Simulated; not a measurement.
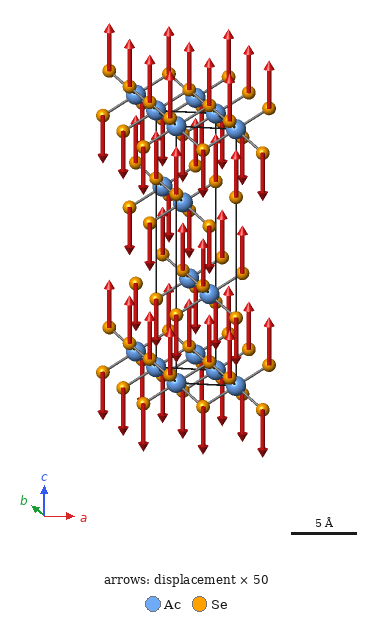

This is a relaxation of a crystal of AcSe2 (built on the CdCl2 type) (coarse preliminary run). The starting structure is drawn; red arrows show the displacements (the part carried along by the change of the cell is left out), magnified 50 times.

Style: ball-and-stick. Shown: the conventional cell (3 times the calculation's cell), repeated 1 × 2 × 1 with one cell outlined, slightly off an axis. Lengths and directions refer to the drawn axes.

Case: volume 43.989 Å^3/atom.

Level of theory: DFT PBE, scalar-relativistic, plane waves, PAW. Set-up: plane-wave cutoff 600 eV; k-point mesh 6 × 6 × 6; occupations gaussian; smearing width 0.05 eV; no spin polarisation; cell relaxed at fixed volume; force threshold 0.04 eV/Å; at most 40 steps.

Atoms of which element are displaced furthest, and by how much?

Selenium: up to 0.077 Å, against 0.000 Å for actinium.

Describe the change and its energy.

After 3 accepted moves (4 points after the start) the energy has fallen by 14.9 meV per atom. Largest force component: 0.3 eV/Å at the start, 0.015 eV/Å at the end. The pressure goes from 1.08 to −0.95 GPa. The SCF was repeated once at an unchanged geometry on a basis and grid sized afresh for the cell, which shifted the energy by less than 0.05 meV per atom at most. The largest moves relative to the cell, 0.077 Å, are those of Se atoms. Ac stays in place. The drawn cell changes at constant volume: a = b 4.700 → 4.807 Å (+2.3 %), c 20.693 → 19.783 Å (−4.4 %). Near-neighbour distances that change, for instance: Ac–Se 3.064 → 3.125 Å. The space group stays R-3m (No. 166). The run took roughly 2.2 core-minutes on a shared host.
